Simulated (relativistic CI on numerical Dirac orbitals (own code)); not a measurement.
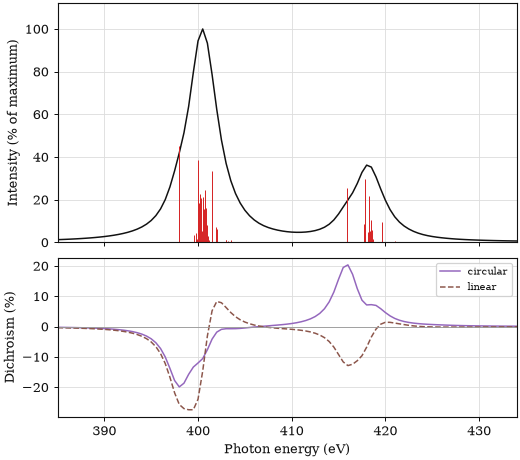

M₂,₃ X-ray absorption of Mo IV (Mo³⁺), [Kr] 4d³, in a field of Td symmetry with 10Dq = −22,700 cm⁻¹. Sticks are the strongest transitions, on a scale of their own. Multiplet model: relativistic Dirac–Coulomb–Breit theory, one configuration a step, Slater integrals scaled by 0.8, 300 K, Voigt broadening (Lorentzian 3 eV, Gaussian 0.4 eV full widths), computed with a radial Dirac CI code. Dichroism is for the ground state at zero temperature, magnetised by an exchange field of 10 meV on Sz (linear: z less the mean of x and y).

**Give the peaks, the centroid and the ground-state spin.**

The main maxima lie at 400.5 eV (100) and 418.1 eV (36), heights in % of the largest; the centroid is at 405.2 eV. The lower edge holds 0.72 of the intensity (branching ratio, edges parted at 410 eV, split at the minimum of the curve and uncertain by about 0.02), and the core spin-orbit splitting of the orbitals is 17.9 eV. The ground state has S = 0.52. The circular dichroism (Δm = −1 less Δm = +1) is largest at 416.0 eV, 20 % of the isotropic maximum; its integrals over the lower and upper edge are −0.040 and 0.041 of the sum over the three polarisations. The magnetised ground state has ⟨Lz⟩ = 0.14 and ⟨Sz⟩ = −0.50.

Limits of the model: free-ion energies, so absolute edge positions are off by a few eV from solids.
